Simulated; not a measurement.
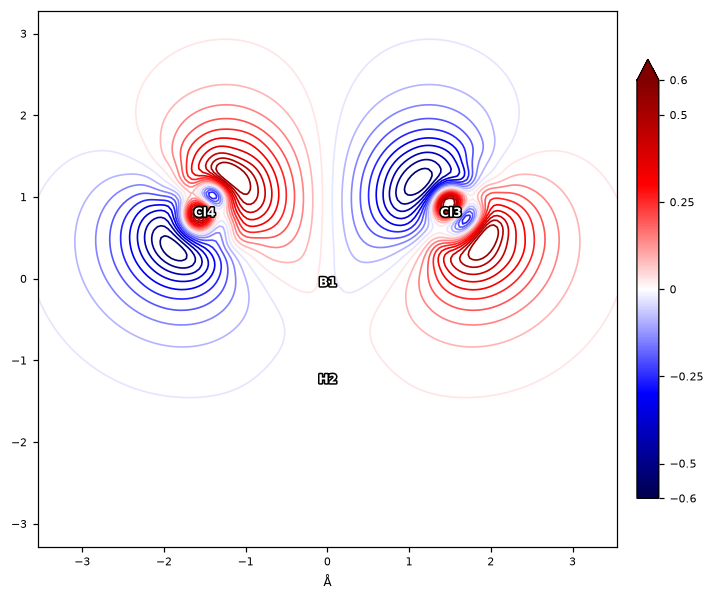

The picture shows: BCl2H···CH4. The HOMO−1 on the plane of atoms Cl3, B1 and Cl4 (values in Å⁻³ᐟ²; the overall sign is arbitrary).

The reactant side of a reaction path; geometry: PBE0-D4/def2-TZVP.

Computed with RKS PBE0-D4/def2-TZVPP.

| atom | x (Å) | y (Å) | z (Å) |
| --- | --- | --- | --- |
| B | -1.9698 | 0.0232 | -0.2969 |
| H | -2.0945 | -0.6247 | 0.6896 |
| Cl | -1.7782 | -0.7709 | -1.8265 |
| Cl | -1.9946 | 1.7542 | -0.1951 |
| H | 0.7559 | -0.5185 | 0.9037 |
| C | 1.5670 | -0.0759 | 0.3250 |
| H | 2.1129 | 0.6280 | 0.9522 |
| H | 2.2393 | -0.8642 | -0.0119 |
| H | 1.1621 | 0.4488 | -0.5400 |

**What is the character of this orbital?**

By Hirshfeld shares it lies mainly on Cl4 (about 45 %) and Cl3 (about 45 %); largely a combination of lone pairs on Cl4 and Cl3. Its energy is −9.30 eV.

Run time: the PBE0-D4/def2-TZVPP run behind this (9 atoms in its input) took 1.7 s on 4 threads of virtual AMD Turin. Command: `dft run in.yaml --threads 4 --pin off --events-out ev --progress --plain --max-ram 9574MiB`. The host was shared, and the program was a development build.
